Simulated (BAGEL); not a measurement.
# GeF3 (SMILES [F][Ge]([F])[F]) at UHF/def2-SVPD (density fitting with qzvpp-jkfit)

Aim: the electronic atomisation energy of GeF3 at UHF/def2-SVPD (density fitting with qzvpp-jkfit), from 3 runs. 

Program for the calculation: BAGEL 1.2.2.

16 further runs of the same task are left out: 7 that didn't finish, 9 set aside as unsound or not needed.

### 1 The molecule

The species is GeF3 (4 atoms), meant as a doublet with charge 0. As SMILES, `[F][Ge]([F])[F]`. Geometry: relaxed at PBE0-D4/def2-TZVP.

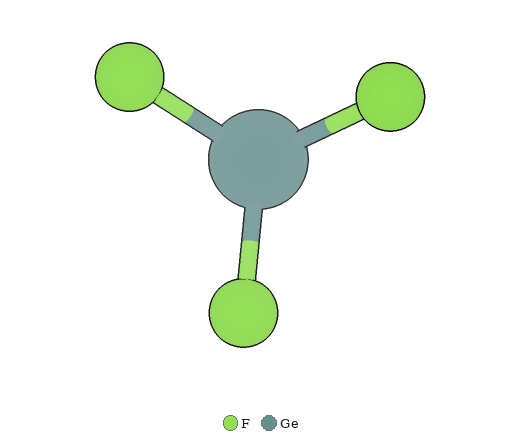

The structure, seen from a chosen angle (fluorine green, germanium teal).

### 2 The energy at UHF/def2-SVPD (density fitting with qzvpp-jkfit)

File input.json:

```json
{ "bagel" : [

{
  "title" : "molecule",
  "basis" : "def2-svpd.json",
  "df_basis" : "qzvpp-jkfit",
  "angstrom" : true,
  "geometry" : [
    { "atom" : "F", "xyz" : [    0.773000,   -0.481700,    1.324200 ] },
    { "atom" : "Ge", "xyz" : [    0.320400,   -0.234700,   -0.317300 ] },
    { "atom" : "F", "xyz" : [   -1.293100,   -0.812000,   -0.471700 ] },
    { "atom" : "F", "xyz" : [    0.255200,    1.468100,   -0.555500 ] }
  ]
},
{ "title" : "uhf", "nopen" : 1 },
{ "title" : "print", "file" : "orbitals.molden", "orbitals" : true }

]}
```

The basis set def2-SVPD is read from a file made from the Basis Set Exchange's data (not shown).

On the command line:

```bash
$ BAGEL_NUM_THREADS=1 BAGEL input.json > input.out
```

The log of the run:

```text
* using 1 threads per process

  ===============================================================
  ===============================================================

  *** Geometry ***

  { "atom" : "F", "xyz" : [      1.460758,     -0.910281,      2.502375 ] },
  { "atom" : "Ge", "xyz" : [      0.605468,     -0.443519,     -0.599610 ] },
  { "atom" : "F", "xyz" : [     -2.443605,     -1.534458,     -0.891384 ] },
  { "atom" : "F", "xyz" : [      0.482258,      2.774307,     -1.049743 ] },

  Number of auxiliary basis functions:      497

  Since a DF basis is specified, we compute 2- and 3-index integrals:
    o Being stored without compression. Storage requirement is 0.046 GB

  Number of basis functions:      107
  Number of electrons      :       59

    * METHOD: MOLECULE                             0.27

  *** Open-shell HF ***

  === Nuclear Repulsion ===
   312.3615180258

      * DIIS with orbital gradients will be used.

  === UHF iteration (def2-svpd.json) ===
      0      -2372.70034803          0.05593608           0.22
      1      -2372.96332492          0.04768914           0.22
      2      -2373.12962029          0.03085313           0.22
      3      -2373.27367689          0.00149466           0.22
      4      -2373.27491689          0.00064173           0.22
      5      -2373.27514853          0.00018591           0.22
      6      -2373.27518100          0.00005082           0.23
      7      -2373.27518607          0.00001680           0.22
      8      -2373.27518725          0.00000811           0.23
      9      -2373.27518757          0.00000397           0.22
     10      -2373.27518764          0.00000200           0.23
     11      -2373.27518764          0.00000055           0.22
     12      -2373.27518765          0.00000015           0.22
     13      -2373.27518765          0.00000007           0.22
     14      -2373.27518765          0.00000003           0.22
     15      -2373.27518765          0.00000001           0.22
     16      -2373.27518765          0.00000001           0.22
    * SCF iteration converged.

    * S^2 (UHF) is 0.7547

    * Permanent dipole moment:
           (   -0.652630,     0.467618,     0.664683) a.u.

    * METHOD: UHF                                  4.04

    * METHOD: PRINT                                0.03

  ===============================================================
```

It took 4.5 s on 1 thread of Arm Neoverse V1, shared host; peak memory 0.15 GiB.

### 3 The F atom

File input.json:

```json
{ "bagel": [

{
  "title": "molecule",
  "basis": "def2-svpd.json",
  "df_basis": "qzvpp-jkfit",
  "angstrom": "true",
  "geometry": [
    { "atom": "F", "xyz": [       0.000000,       0.000000,       0.000000 ] }
  ]
},

{
  "title": "uhf",
  "nopen": 1
},

{
  "title": "print",
  "file": "orbitals.molden",
  "orbitals": "true"
}

]}
```

The basis set def2-SVPD is read from a file made from the Basis Set Exchange's data (not shown).

Run the same way, it converges to -99.28954 Eh (log not shown).

### 4 The Ge atom at the same level

File input.json:

```json
{ "bagel" : [

{
  "title" : "molecule",
  "basis" : "def2-svpd.json",
  "df_basis" : "qzvpp-jkfit",
  "angstrom" : "true",
  "geometry" : [
    { "atom" : "Ge", "xyz" : [    0.000000,    0.000000,    0.000000 ] }
  ]
},
{
  "title" : "uhf",
  "charge" : 0,
  "nopen" : 2
},
{
  "title" : "print",
  "file" : "orbitals.molden",
  "orbitals" : "true"
}

]}
```

The basis set def2-SVPD is read from a file made from the Basis Set Exchange's data (not shown).

Run the same way, it converges to -2075.05847 Eh (log not shown).

### 5 Summary of results

Level: UHF/def2-SVPD (density fitting with qzvpp-jkfit).

| quantity | value |
| --- | --- |
| molecule: total energy | -2373.27519 Eh |
| molecule: dipole moment | 2.65 D |
| molecule: ⟨S²⟩ | 0.755 |
| F atom: total energy | -99.28954 Eh |
| F atom: dipole moment | 0.00 D |
| F atom: ⟨S²⟩ | 0.754 |
| Ge atom: total energy | -2075.05847 Eh |
| Ge atom: dipole moment | 0.00 D |
| Ge atom: ⟨S²⟩ | 2.011 |
| electronic atomisation energy | 9.473 eV |

**Reading.** Taking the molecule apart into free atoms costs 9.47 eV (218 kcal/mol), before zero-point energy and without spin-orbit coupling. Hartree–Fock lacks the correlation of the bonding pairs, which as a rule makes this value much too low; in minimal bases other errors can mask that.
